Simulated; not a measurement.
# ZrTeSe (1T monolayer (Janus) type, one sheet): optics runs under varied settings

Does this optics input for ZrTeSe (1T monolayer (Janus) type, one sheet) end well? It is run as it stands.

Program: an electronic-structure code. Level of theory: plane waves, PAW; settings as the input shows. These are calculated values, not measurements.

## 1. The starting structure

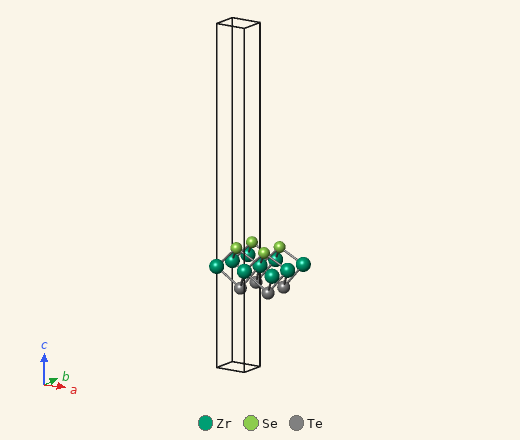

Start, viewed slightly off an axis; zirconium teal, selenium green, tellurium grey. 2×2×1 cells are drawn. Atoms on the faces are drawn again on the opposite ones.

As a file:

```cif
data_structure
_symmetry_space_group_name_H-M 'P3m1'
_symmetry_Int_Tables_number 156
_cell_length_a 3.9220
_cell_length_b 3.9220
_cell_length_c 31.0863
_cell_angle_alpha 90.000
_cell_angle_beta 90.000
_cell_angle_gamma 120.000
_cell_volume 414.12
loop_
_atom_site_label
_atom_site_type_symbol
_atom_site_symmetry_multiplicity
_atom_site_Wyckoff_symbol
_atom_site_fract_x
_atom_site_fract_y
_atom_site_fract_z
_atom_site_occupancy
Zr1 Zr 1 a 0.00000 0.00000 0.29377 1
Se1 Se 1 b 0.33333 0.66667 0.34047 1
Te1 Te 1 c 0.66667 0.33333 0.23431 1
```

Cell and atoms come from an earlier r2SCAN relaxation. The cell holds one sheet and vacuum, and is periodic in the plane alone; ε, where given, is a mean over the whole height of the cell, so ε₂ and ε₁ − 1 scale inversely with that height and aren't the sheet's own values. No run includes spin-orbit coupling, which matters for Te.

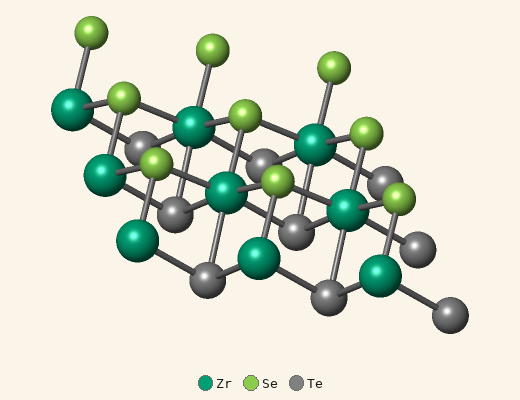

A patch of 3×3 cells of the sheet, seen at a slant, without the cell.

For scale, an earlier run with the standard settings (PBE, 6×6×1, gaussian width 0.1 eV, scissors 0 eV) gave tallest peak of ε₂: 12.7 at 1.35 eV.

## 2. Input 1

Contents of input.yaml:

```yaml
crystal:
  lattice:
    - [3.9220401623, 0.0, 0.0]
    - [-1.9610200811, 3.3965864153, 0.0]
    - [0.0, 0.0, 31.0863133048]
  atoms:
    - { symbol: Zr, position: [0.0, 0.0, 0.2937718233] }
    - { symbol: Se, position: [0.3333333333, 0.6666666667, 0.3404670548] }
    - { symbol: Te, position: [0.6666666667, 0.3333333333, 0.2343105616] }
  periodic: [true, true, false]
kpoints:
  mp_grid: { grid: [6, 6, 1] }
hamiltonian:
  xc: pbesol
scf:
  occupations: { method: fermi_dirac, width: 0.02 }
output:
  optics:
    e_range: [12, 0]
    de: 0.05
    sigma: 0.15
    scissors: 0
    scheme: gaussian
    drude_damping: 0.2
    bands: auto
```

Launch:

```console
$ dft run input.yaml --threads 2 --pin off --max-ram 20275MiB --backend cpu --events-out ev --progress --plain --runs-dir out
```

Output:

```text
Error: invalid value for `output.optics.e_range`: [12, 0] eV must be finite with min < max
```

It took 0.15 s on 2 threads of AMD EPYC 7R13 (Zen 3), shared host; peak memory 0.1 GiB.

What is wrong: The program refused the input. The photon range runs backwards. To mend it, put the lower energy first.

## 3. Summary

| input | settings | ended | fault | time |
| --- | --- | --- | --- | --- |
| 1 | PBEsol, 6×6×1, gaussian width 0.15 eV, scissors 0 eV | refused | the photon range runs backwards | 0.15 s |

1 refused. No run passed without a fault or warning, so no result is quoted.
